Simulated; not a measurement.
# I(V) of Zn(0001) / 5.25 Å vacuum / Zn(0001)

Wanted: I(V), the biased transmission and the potential profile of Zn(0001) / 5.25 Å vacuum / Zn(0001).

Calculated with an electronic-structure code; plane-wave DFT, PBE, PAW files; density and current solved under bias between two reservoirs (Landauer), atoms on ideal sites; PAW set soft_1.

### Step 1. The starting structure

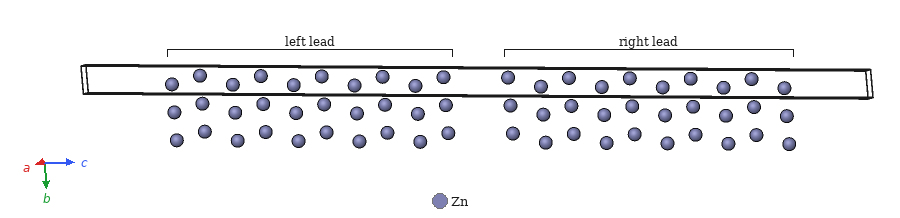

The starting structure, seen from the side, with the c axis across the page (zinc blue). 1×3×1 cells are drawn.

The cell holds 20 atoms: 20 Zn. Its edges and angles: a = 2.665 Å, b = 2.665 Å, c = 63.770 Å, α = 90.0°, β = 90.0°, γ = 120.0°. It derives from Zn. Regions: left lead, 10 atoms (10 Zn); right lead, 10 atoms (10 Zn). Vacuum lies along c.

### Step 2. Current against voltage

The density is solved on a 8×8 mesh with one point along the slab's normal, since vacuum closes the cell; the transmission takes a finer 18×18 mesh, because tunnelling weighs small parts of the zone. The current is taken at 300 K, and the energy step of 0.036 eV resolves that Fermi function; the density is filled with the wider smearing of 0.1 eV, which the coarser mesh needs. The outer part of each lead acts as a reservoir.

Contents of input.yaml:

```yaml
crystal:
  lattice:
    - [2.6648, 0.0, 0.0]
    - [-1.3324, 2.307784496, 0.0]
    - [0.0, 0.0, 63.7703]
  atoms:
    - { symbol: Zn, position: [0.3333333333, 0.6666666667, 0.1097689677] }
    - { symbol: Zn, position: [0.6666666667, 0.3333333333, 0.1485542643] }
    - { symbol: Zn, position: [0.3333333333, 0.6666666667, 0.1873395609] }
    - { symbol: Zn, position: [0.6666666667, 0.3333333333, 0.2261248575] }
    - { symbol: Zn, position: [0.3333333333, 0.6666666667, 0.2649101541] }
    - { symbol: Zn, position: [0.6666666667, 0.3333333333, 0.3036954507] }
    - { symbol: Zn, position: [0.3333333333, 0.6666666667, 0.3424807473] }
    - { symbol: Zn, position: [0.6666666667, 0.3333333333, 0.3812660439] }
    - { symbol: Zn, position: [0.3333333333, 0.6666666667, 0.4200513405] }
    - { symbol: Zn, position: [0.6666666667, 0.3333333333, 0.4588366371] }
    - { symbol: Zn, position: [0.6666666667, 0.3333333333, 0.5411633629] }
    - { symbol: Zn, position: [0.3333333333, 0.6666666667, 0.5799486595] }
    - { symbol: Zn, position: [0.6666666667, 0.3333333333, 0.6187339561] }
    - { symbol: Zn, position: [0.3333333333, 0.6666666667, 0.6575192527] }
    - { symbol: Zn, position: [0.6666666667, 0.3333333333, 0.6963045493] }
    - { symbol: Zn, position: [0.3333333333, 0.6666666667, 0.7350898459] }
    - { symbol: Zn, position: [0.6666666667, 0.3333333333, 0.7738751425] }
    - { symbol: Zn, position: [0.3333333333, 0.6666666667, 0.8126604391] }
    - { symbol: Zn, position: [0.6666666667, 0.3333333333, 0.8514457357] }
    - { symbol: Zn, position: [0.3333333333, 0.6666666667, 0.8902310323] }
kpoints:
  mp_grid: { grid: [8, 8, 1] }
hamiltonian:
  xc: pbe
  pseudopotentials: { kind: paw, paw: { folder: soft_1 } }
scf:
  occupations: { method: fermi_dirac, width: 0.1 }
  max_iter: 80
output:
  current_voltage:
    leads: [[4, 6], [14, 16]]
    bias: [0.3, 0.6, 1.0, 1.5, 2.0]
    kmesh: [18, 18]
    de: 0.036
    electrode_ends: [9, 10]
  write_potential: true
  write_density: true
  volumetric_format: npy
  elf: true
```

Command:

```
> dft run input.yaml --threads 4 --pin off --max-ram 15360MiB --backend cpu --events-out ev --progress --plain --runs-dir out
```

Numbers of over 12 decimals in the logs are rounded to 6 here.

Output:

```text
Engine: dft, aarch64-unknown-linux-gnu
Pseudopotentials: kind: paw
Pseudopotential: Zn, paw, valence charge 12, recommended cutoff 420 eV (normal), soft_1/Zn.paw
Functional definition: PBE
  parameter kappa = 0.804
  parameter beta = 0.066725
  exchange = pbe_x(kappa = kappa, mu = beta*pi^2/3)
  correlation = pbe_c(beta = beta)
Crystal: 20 atoms, lattice volume = 392.174 Å³
Basis set: ecut = 420 eV, 7803 PW (Γ)
Bands: 144, of which v1, the nominal top of the filled ones, is band 120 counted from 1 (119 counted from 0)
Symmetry: 12 space group operations
Space group: P-6m2 (ITA 187), of the structure as read, at distance tolerance 7.3e-5 Å
k-points: 10 of 64 (time reversal used)
Non-local potential: Zn, projectors of the file, l = 0: 2, l = 1: 2, l = 2: 3, l = 3: 1
PAW form: soft (Blöchl's): semilocal exchange-correlation on the pseudo side does not see the compensation charge
PAW one-centre angular grid: Zn, 590 points (default); XC on 64 Gauss nodes
Initial density: superposition of atomic densities (neutral atoms: chi_scale 0, normalization atom)
Initial wavefunctions: pseudopotential atomic-orbital guess
Functional: x = pbe(κ = 0.804, μ = 0.219515), c = pbe(β = 0.066725)
SCF iter   1: F=—  HF=-66381.905837 eV  |F-HF|=—  |Δ(HF+E_count)|=         —  Δρ=4.79e-2  dr2=7.80e0  ethr=3.10e-3  ⟨swp⟩=10.0  Hψ=7613  notcnv=0  defer=50
preconditioner: auto → LDOS  [metal: Δε(μ)=0.211 eV  Ē_g=10.055 eV  σ=0.100 eV  W_gap=0.40  n_scr=50 (ndim 8)  ℏωp=29.0 eV  f_vac=0.205  D(μ)=5.74/eV (n_scr^D=32)  β→1.0]
SCF iter   2: F=—  HF=-66386.808275 eV  |F-HF|=—  |Δ(HF+E_count)|=    4.90e0  Δρ=9.14e-2  dr2=1.61e1  ethr=3.10e-3  ⟨swp⟩=3.0  Hψ=3225  notcnv=0  defer=76  recentre
SCF iter   3: F=—  HF=-66380.050780 eV  |F-HF|=—  |Δ(HF+E_count)|=    6.76e0  Δρ=1.18e-2  dr2=5.31e-1  ethr=3.10e-3  ⟨swp⟩=2.2  Hψ=3025  notcnv=0  defer=79
SCF iter   4: F=—  HF=-66379.880586 eV  |F-HF|=—  |Δ(HF+E_count)|=   1.70e-1  Δρ=2.97e-3  dr2=1.62e-2  ethr=2.21e-4  ⟨swp⟩=2.0  Hψ=2987  notcnv=0  defer=79
SCF iter   5: F=—  HF=-66379.884323 eV  |F-HF|=—  |Δ(HF+E_count)|=   3.74e-3  Δρ=1.48e-3  dr2=5.15e-3  ethr=6.73e-6  ⟨swp⟩=2.2  Hψ=2696  notcnv=0  defer=79
SCF iter   6: F=—  HF=-66379.882591 eV  |F-HF|=—  |Δ(HF+E_count)|=   1.73e-3  Δρ=1.71e-4  dr2=1.06e-4  ethr=2.15e-6  ⟨swp⟩=2.0  Hψ=2482  notcnv=0  defer=79
SCF iter   7: F=—  HF=-66379.882579 eV  |F-HF|=—  |Δ(HF+E_count)|=   1.24e-5  Δρ=4.24e-5  dr2=1.21e-5  ethr=4.41e-8  ⟨swp⟩=3.2  Hψ=3141  notcnv=0  defer=79
SCF iter   8: F=—  HF=-66379.882735 eV  |F-HF|=—  |Δ(HF+E_count)|=   1.56e-4  Δρ=1.51e-5  dr2=7.24e-7  ethr=5.06e-9  ⟨swp⟩=2.0  Hψ=2474  notcnv=0  defer=79
SCF iter   9: F=—  HF=-66379.882735 eV  |F-HF|=—  |Δ(HF+E_count)|=   3.42e-7  Δρ=1.06e-5  dr2=2.49e-7  ethr=4.17e-11  ⟨swp⟩=14.4  Hψ=7233  notcnv=0
SCF iter  10: F=-66379.882735 eV  HF=-66379.882735 eV  |F-HF|=1.50e-8  |Δ(HF+E_count)|=   8.36e-8  Δρ=2.00e-6  dr2=3.06e-8  ethr=4.17e-11  ⟨swp⟩=3.5  Hψ=3857  notcnv=0
SCF 1 converged in 10 iterations: F = -66379.882735 eV  dr2 = 3.06e-8
  greatest PAW one-centre occupation: 0.982 electrons in one spin orbital (limit 2), on the Zn atom at site 10 (counted from 0), in its partial waves of l = 2
bias +0 V, iteration  1: dr2 6.73e-2 eV, mean Fermi level 7.5225 eV
bias +0 V, iteration  2: dr2 1.07e-3 eV, mean Fermi level 7.5168 eV
bias +0 V, iteration  3: dr2 5.81e-4 eV, mean Fermi level 7.5187 eV
bias +0 V, iteration  4: dr2 8.05e-5 eV, mean Fermi level 7.5184 eV
bias +0 V, iteration  5: dr2 5.32e-6 eV, mean Fermi level 7.5181 eV
bias +0 V, iteration  6: dr2 3.33e-7 eV, mean Fermi level 7.5180 eV
bias +0 V, iteration  7: dr2 5.71e-8 eV, mean Fermi level 7.5180 eV
bias +0.3 V, iteration  1: dr2 2.19e1 eV, mean Fermi level 7.5369 eV
bias +0.3 V, iteration  2: dr2 4.00e0 eV, mean Fermi level 7.5194 eV
bias +0.3 V, iteration  3: dr2 1.86e-2 eV, mean Fermi level 7.5185 eV
bias +0.3 V, iteration  4: dr2 1.09e-4 eV, mean Fermi level 7.5181 eV
bias +0.3 V, iteration  5: dr2 1.12e-5 eV, mean Fermi level 7.5179 eV
bias +0.3 V, iteration  6: dr2 1.36e-6 eV, mean Fermi level 7.5180 eV
bias +0.3 V, iteration  7: dr2 6.28e-7 eV, mean Fermi level 7.5180 eV
bias +0.3 V, iteration  8: dr2 2.07e-8 eV, mean Fermi level 7.5180 eV
bias +0.6 V, iteration  1: dr2 9.15e-5 eV, mean Fermi level 7.5182 eV
bias +0.6 V, iteration  2: dr2 1.18e-5 eV, mean Fermi level 7.5185 eV
bias +0.6 V, iteration  3: dr2 2.51e-7 eV, mean Fermi level 7.5187 eV
bias +0.6 V, iteration  4: dr2 1.52e-7 eV, mean Fermi level 7.5187 eV
bias +0.6 V, iteration  5: dr2 8.44e-9 eV, mean Fermi level 7.5187 eV
bias +1 V, iteration  1: dr2 1.52e-4 eV, mean Fermi level 7.5197 eV
bias +1 V, iteration  2: dr2 4.50e-5 eV, mean Fermi level 7.5198 eV
bias +1 V, iteration  3: dr2 5.46e-6 eV, mean Fermi level 7.5197 eV
bias +1 V, iteration  4: dr2 2.36e-7 eV, mean Fermi level 7.5198 eV
bias +1 V, iteration  5: dr2 7.85e-8 eV, mean Fermi level 7.5197 eV
bias +1.5 V, iteration  1: dr2 1.93e-4 eV, mean Fermi level 7.5210 eV
bias +1.5 V, iteration  2: dr2 1.94e-5 eV, mean Fermi level 7.5203 eV
bias +1.5 V, iteration  3: dr2 8.57e-7 eV, mean Fermi level 7.5201 eV
bias +1.5 V, iteration  4: dr2 2.31e-7 eV, mean Fermi level 7.5200 eV
bias +1.5 V, iteration  5: dr2 4.11e-8 eV, mean Fermi level 7.5200 eV
bias +2 V, iteration  1: dr2 4.88e-4 eV, mean Fermi level 7.5204 eV
bias +2 V, iteration  2: dr2 6.51e-5 eV, mean Fermi level 7.5198 eV
bias +2 V, iteration  3: dr2 9.09e-7 eV, mean Fermi level 7.5195 eV
bias +2 V, iteration  4: dr2 1.22e-7 eV, mean Fermi level 7.5194 eV
bias +2 V, iteration  5: dr2 7.46e-8 eV, mean Fermi level 7.5194 eV
transmission: 150 of 1480 steps passed
transmission: 302 of 1480 steps passed
[...]
transmission: 1480 of 1480 steps passed
WARN: The output density's exchange-correlation potential varies sharply where the density is thin. Do not read a vacuum level from v_tot or v_xc, or from such a field of the output density. On a cell that repeats whose density bears no net charge and no dipole along the vacuum's axis use v_es (v_loc + v_h of the components); under efield.dipole_correction with no amplitude use v_es + v_field, which holds any externa [...]
SCF converged after 10 iterations
Free energy (F): -66379.882735 eV
Harris-Foulkes:  -66379.882735 eV  (|F-HF|=1.50e-8)
Internal energy: -66379.673709 eV  (E = F + TS)
E sigma→0 (E₀):  -66379.778222 eV
Entropy (-TS):   -0.209026 eV (-10.451 meV/atom)
Fermi energy:    7.524580 eV
--- Per-component energies (eV) ---
  E_band       = 171.189707
  E_kinetic    = 2940.181153
  E_local      = -278763.201151  (includes V_loc(G=0)·N_el)
  E_nonlocal   = 16340.028262
  E_hartree    = 134507.582460
  E_xc         = -1569.542304
  E_vxc        = -1021.825365  (∫ρ·V_xc dr)
  E_paw        = -37916.806950  (= ΣΔE_a)
  E_vpaw       = -8339.192664  (= ΣTr[D̂ρ^β])
  E_aug_tail   = -0.005349  (compensation charges beyond the density's cutoff)
  E_ewald      = 98082.090171
  E_smearing   = -0.209026  (= −TS)
  E_closure    = 0.000000  (closes the sum)
  Σ components = -66379.882735   (vs F -66379.882735, Δ=0.00e0)
--- Band table (eV; the first three rows and the last of 10) ---
  k-point 0: bands = [... 116 lower, 2.5987, 2.6259, 3.7295, 3.7871, 4.5371, 4.6106, 5.9778, 6.0637, ... 20 higher]
  k-point 1: bands = [... 116 lower, 3.0517, 3.0788, 4.1131, 4.1579, 5.1602, 5.2251, 6.4415, 6.5345, ... 20 higher]
  k-point 2: bands = [... 116 lower, 4.2560, 4.2806, 5.2192, 5.2465, 6.8136, 6.8681, 7.8452, 7.9495, ... 20 higher]
  k-point 9: bands = [... 116 lower, 7.7884, 7.7942, 7.7943, 7.8029, 8.9273, 8.9341, 8.9510, 8.9584, ... 20 higher]
--- Current–voltage curve ---
  leads      : [4, 6] from 7.00 to 29.26 and [14, 16] from 34.51 to 56.77 Å, reservoirs outside 21.17 and 42.60
  electrodes : end at 29.26 and 34.51 Å
  density    : 178 bands, filled at a thermal energy of 1.000e-1 eV; current at 300 K
  bias (V)   current (A)   every other point   every other energy   edges, levels   drop (V)   electrons moved   misfit (meV)   iterations
        +0      0.0000e0            0.0000e0             0.0000e0        0.0000e0     +0.000            0.00e0           57.2   7
      +0.3     5.5155e-7           5.6713e-7            5.5156e-7      8.8679e-13     +0.295           3.83e-3           57.2   8
      +0.6     1.0532e-6           1.0229e-6            1.0532e-6      1.8847e-11     +0.591           7.70e-3           57.0   5
        +1     1.6897e-6           1.6170e-6            1.6897e-6      7.2814e-12     +0.986           1.28e-2           56.7   5
      +1.5     2.4790e-6           2.4477e-6            2.4789e-6      2.6582e-11     +1.478           1.92e-2           56.1   5
        +2     3.3962e-6           3.3562e-6            3.3960e-6      9.7962e-11     +1.972           2.57e-2           58.9   5
  At 0 V the conductance is 1.8934e-6 S, 3.0789e13 S/m².
```

Wall time 8.4 min (4 threads of Arm Neoverse V1, shared host); peak memory 2 GiB; 31 min of CPU time.

In the SCF lines HF is the Harris–Foulkes energy and dr2 the Hartree energy of the density residual, in eV; the loop may stop once dr2 is under the threshold and the program's other checks hold. Hψ counts applications of the Hamiltonian.

Numbers from this step:

- free energy: -66379.8827 eV
- energy at zero smearing: -66379.7782 eV
- Fermi energy: 7.525 eV
- conductance at 0 V: 3.08e13 S/m²
- conductance at 0 V per cell: 0.02444 G₀
- current at 0.3 V: 5.52e-7 A
- voltage drop at 0.3 V: 0.2954 V
- current at 0.6 V: 1.05e-6 A
- voltage drop at 0.6 V: 0.5914 V
- current at 1 V: 1.69e-6 A
- voltage drop at 1 V: 0.9863 V
- current at 1.5 V: 2.48e-6 A
- voltage drop at 1.5 V: 1.478 V
- current at 2 V: 3.40e-6 A
- voltage drop at 2 V: 1.972 V
- cell area: 6.150 Å²

Cell area 6.150 Å². Current through one cell, I against bias:

```
bias (V)  current through one cell, I (μA)
   0.000                                 0
   0.300                             0.552
   0.600                              1.05
   1.000                              1.69
   1.500                              2.48
   2.000                              3.40
```

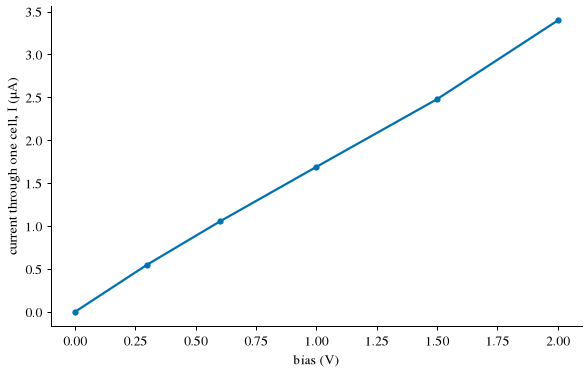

Current through one cell, I against bias.

Curves for up to five of the biases; the window between the two Fermi levels is ±V/2. The transmission per spin, zone mean by energy, zero at the mean Fermi level; read off at these points:

```
energy (eV)     0 V   0.3 V   0.6 V   1.5 V      2 V
       -1.2       -       -       -       -  0.00858
       -1.0       -       -       -  0.0100  0.00898
       -0.8       -       -       -  0.0111   0.0118
       -0.6       -       -       -  0.0129   0.0125
       -0.4       -  0.0177  0.0172  0.0148   0.0144
       -0.2  0.0212  0.0201  0.0194  0.0175   0.0160
        0.0  0.0244  0.0239  0.0222  0.0206   0.0195
        0.2  0.0281  0.0272  0.0262  0.0236   0.0246
        0.4       -  0.0311  0.0306  0.0267   0.0268
        0.6       -       -       -  0.0324   0.0300
        0.8       -       -       -  0.0377   0.0369
        1.0       -       -       -  0.0435   0.0416
        1.2       -       -       -       -   0.0487
```

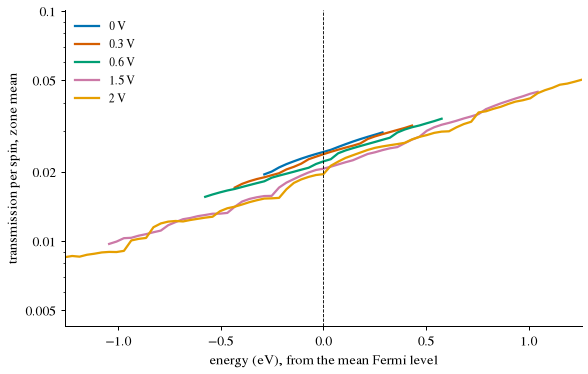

Transmission per spin, zone mean against energy.

Table of open channels of the leads at 0 V, zone mean by energy, zero at the Fermi level:

```
energy (eV)  channels left  channels right
     -0.288          0.688           0.688
     -0.252          0.725           0.725
     -0.216          0.688           0.688
     -0.180          0.688           0.688
     -0.144          0.651           0.651
     -0.108          0.651           0.651
     -0.072          0.651           0.651
     -0.036          0.651           0.651
      0.000          0.651           0.651
      0.036          0.688           0.688
      0.072          0.688           0.688
      0.108          0.651           0.651
      0.144          0.645           0.645
      0.180          0.645           0.645
      0.216          0.645           0.645
      0.252          0.654           0.654
      0.288          0.707           0.707
```

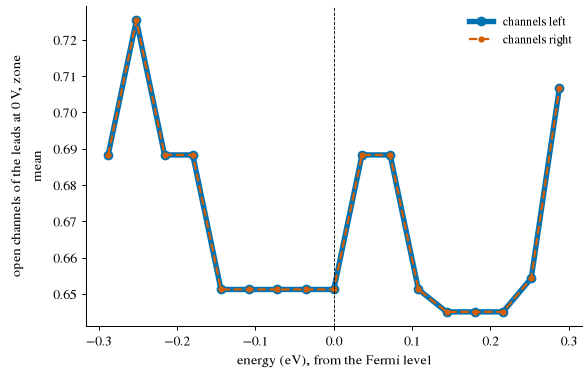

Open channels of the leads at 0 V, zone mean, plotted against energy.

Hartree potential energy less that at 0 V, planar mean against z:

```
z (Å)  0.3 V (eV)  0.6 V (eV)  1 V (eV)  1.5 V (eV)  2 V (eV)
    0    -0.00288    -0.00868   -0.0143     -0.0174   -0.0200
   10       0.151       0.302     0.501       0.752      1.00
   20       0.148       0.296     0.494       0.740     0.986
   30       0.144       0.289     0.482       0.723     0.964
   40      -0.149      -0.297    -0.495      -0.743    -0.993
   50      -0.149      -0.298    -0.497      -0.747    -0.998
   60      -0.107      -0.219    -0.368      -0.551    -0.728
```

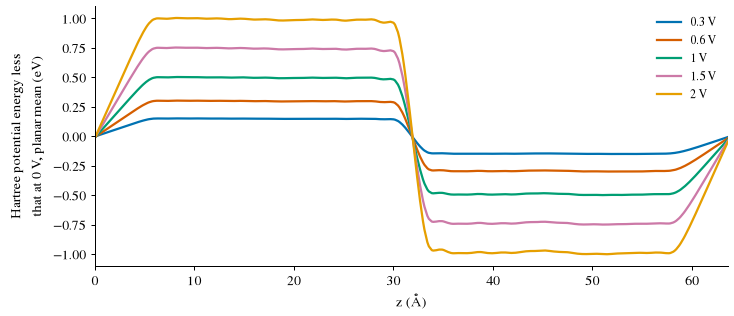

Hartree potential energy less that at 0 V, planar mean against z.

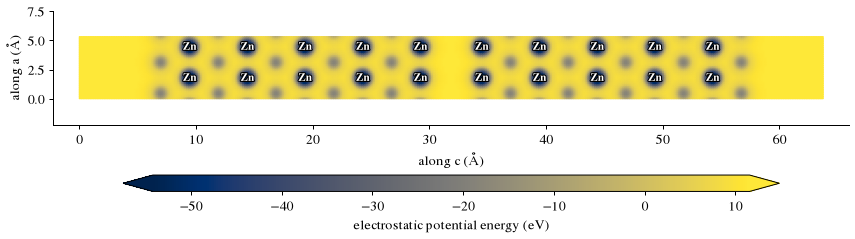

Electrostatic potential energy in the ca plane at fractional y = 0.333, with atoms of Zn within 0.2 Å of it. With pseudopotentials it is smooth inside the atoms' cores, unlike the true potential.

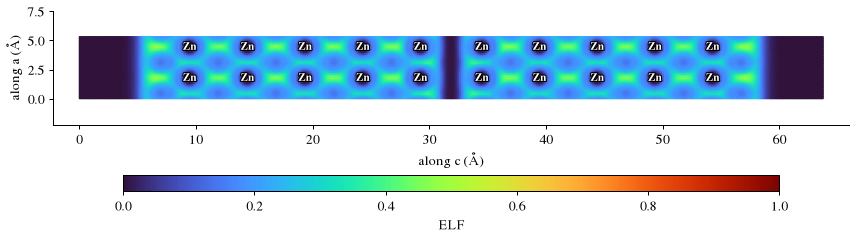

ELF in the ca plane at fractional y = 0.333, with atoms of Zn within 0.2 Å of it. It is the smooth field of the valence electrons, not physical close to the nuclei.

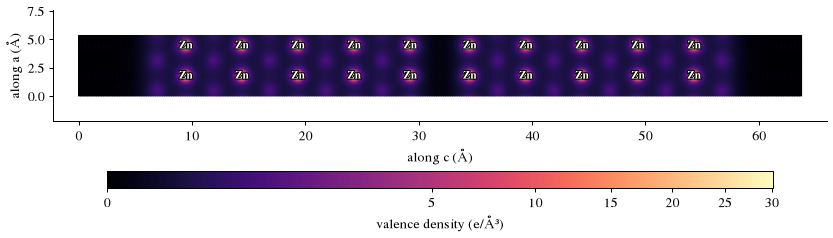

Valence density in the ca plane at fractional y = 0.333, with atoms of Zn within 0.2 Å of it. It is the smooth field of the valence electrons, not physical close to the nuclei. The colour scale is stretched toward low values.

The biased cycles converged, and the potential of a lead differs from one period to the next by at most 59 meV, more than the few hundredths of an eV wanted.

By hand: at 2 V the transmission averages 0.0219 per spin between −V/2 and V/2, so I ≈ G0 T V = 7.748×10⁻⁵ S × 0.0219 × 2 V = 3.4e-6 A, against 3.4e-6 A from the program's sum.

### Step 3. Differences of the sweep

This step: plane-wave DFT, PBE, PAW files; density and current solved under bias between two reservoirs (Landauer), differences of the sweep; PAW set soft_1.

dI/dV by differences against bias:

```
bias (V)  dI/dV by differences (G0 a cell)
   0.150                            0.0237
   0.450                            0.0216
   0.800                            0.0205
   1.250                            0.0204
   1.750                            0.0237
```

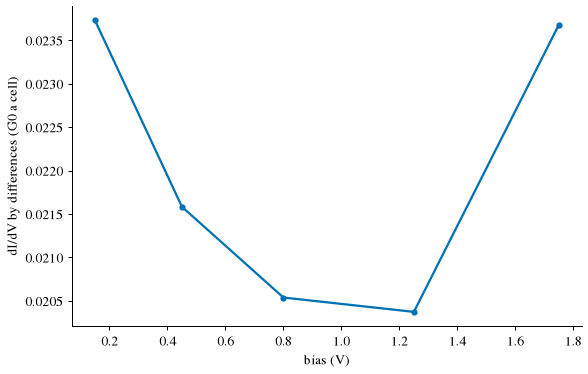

dI/dV by differences, plotted against bias.

[end of part 1 of 2]

[Logs are printed without paths, hosts, clocks, repeated set-up lines and the standing remarks that a program may print on its own settings, such as how far it seeks lower states.]

[Hosts, paths, dates, database ids (printed as entryN), source tags and the programs' standing remarks are cut or masked in the printed files.]
